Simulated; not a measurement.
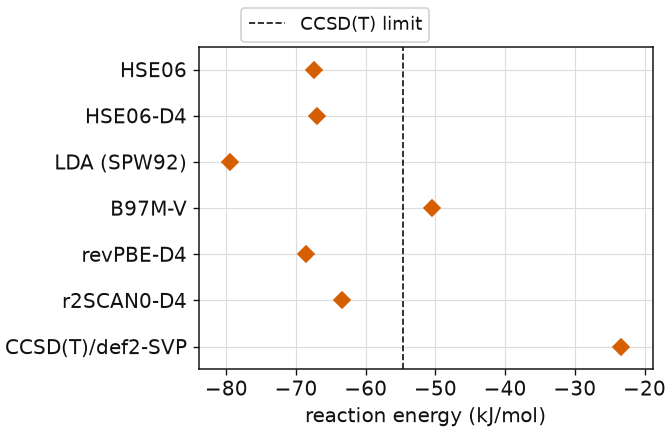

Electronic reaction energy of C₃H₁₀OSi (CC(C)O[SiH3]) + SiH₂ ([SiH2]) [singlet] → C₃H₈Si (CC(C)[SiH]) [singlet] + SiH₄O (O[SiH3]) (SMILES in brackets) at several levels (functionals in def2-TZVPP unless a basis is named), isolated molecules at PBE0-D4 triple-zeta geometries, minima by their frequencies, no zero-point or thermal terms. The line is frozen-core CCSD(T) at the basis limit (MP2 extrapolated from triple and quadruple zeta, plus CCSD(T) less MP2 in a smaller set). No dispersion term is added to HSE06. The distance of CCSD(T)/def2-SVP to the limit includes basis error. The limit lies 4.9 kJ/mol from CCSD(T)/def2-TZVPP, so the line itself is uncertain by a part of that.

What range do the values span, the line included?

Answer. From −79.5 kJ/mol (LDA (SPW92)) to −23.3 kJ/mol (CCSD(T)/def2-SVP).

What do zero-point energy and temperature add?

Answer. Zero-point change 8.7 kJ/mol; at 298.15 K and 1 bar the CCSD(T) limit plus thermal terms gives an enthalpy of reaction of −48.5 and a free energy of −47.6 kJ/mol (harmonic PBE0-D4 modes, ideal gas).

Known limits of this run: one conformer of each flexible molecule.
